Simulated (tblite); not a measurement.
## C2H6AlCl: frequency calculation

C2H6AlCl, SMILES [CH3][Al]([CH3])[Cl], computed with GFN2-xTB harmonic vibrations, gas phase (tblite 0.8.0).

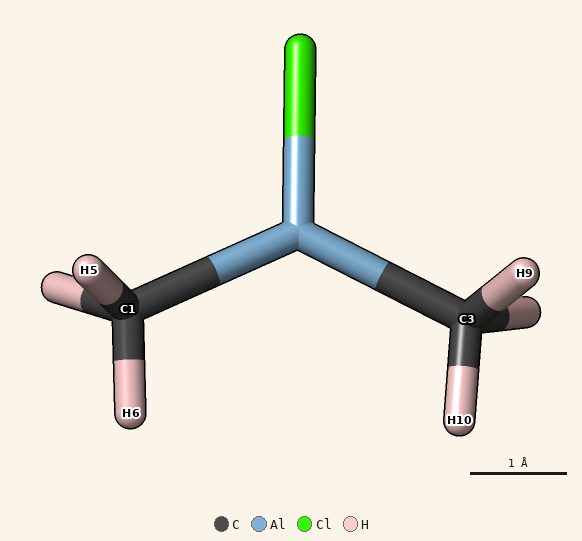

**Figure 1.** The structure as given in the input (stick view, seen at a tilt; atoms are numbered from 1 in the order of the input). Sticks mark near contacts. Bond lengths as drawn: Al–C 1.99 Å, Al–Cl 2.04 Å and C–H 1.09 to 1.10 Å.

**Key numbers**

```csv
quantity,value
outcome,converged
total energy,−353.8483 eV
zero-point energy,43.7220 kcal/mol
hardware,"1 CPU thread, shared host"
peak memory,0.19 GiB
```

**The input**
```
{"job": {"kind": "ir", "xc": "GFN2-xTB", "basis": "xTB"}, "charge": 0, "multiplicity": 1}
C     -1.733770    -0.466339     0.008918
Al    -0.065615     0.624594    -0.038655
C      1.794247    -0.091683    -0.003364
Cl    -0.272389     2.651978    -0.105632
H     -2.208712    -0.431463     0.994752
H     -1.568812    -1.520257    -0.222963
H     -2.479054    -0.087021    -0.698435
H      2.401230     0.337151    -0.807894
H      2.305701     0.169847     0.928766
H      1.844940    -1.177499    -0.100548
```

The first line tells a small driver script what to run in tblite; the rest is the geometry in Å.

Command:
```bash
OMP_NUM_THREADS=1 python <driver script> task.json out
```

**What the program printed**
```
mode    cm-1     km/mol
  1     -21.3      0.00
  2      19.1      0.03
  3     119.5      2.70
  4     127.8      5.51
  5     185.3      0.28
  6     459.3      5.92
  7     504.4      0.04
  8     538.8     22.48
  9     569.2      8.95
 10     617.7     89.91
 11     669.6    392.53
 12     684.7    155.60
 13    1293.1      2.59
 14    1301.5      3.04
 15    1445.2      0.85
 16    1449.1      4.13
 17    1453.1      1.17
 18    1456.2      0.40
 19    2924.4      1.31
 20    2927.0     32.71
 21    2935.7     27.58
 22    2940.6     20.68
 23    2967.8      3.88
 24    2973.9     53.25
ZPE 182.935  H(298)-E 206.125  G(298)-E 97.599 kJ/mol  S 364.00 J/(mol K)
```

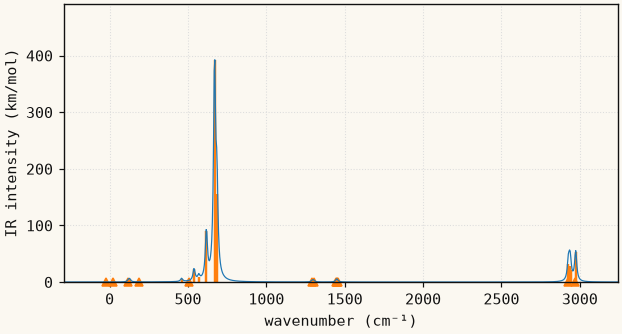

**Figure 2.** Harmonic infrared spectrum, unscaled: sticks (degenerate modes added up, dark ones marked on the axis) with a Lorentzian envelope of 16 cm⁻¹ full width, scaled to the tallest stick; imaginary modes are drawn at negative wavenumbers. 24 modes from 21i to 2974 cm⁻¹, 1 imaginary beyond 8i (21i cm⁻¹): not a clean minimum; so soft a mode can be a shallow saddle, an incomplete relaxation or noise of the force constants. The strongest line is at 670 cm⁻¹ (393 km/mol).

Cost: the GFN2-xTB harmonic vibrations run behind this (10 atoms in its input) took 0.25 s of wall time on one thread of Arm Neoverse V1. The machine was shared with other jobs, which can slow a run.
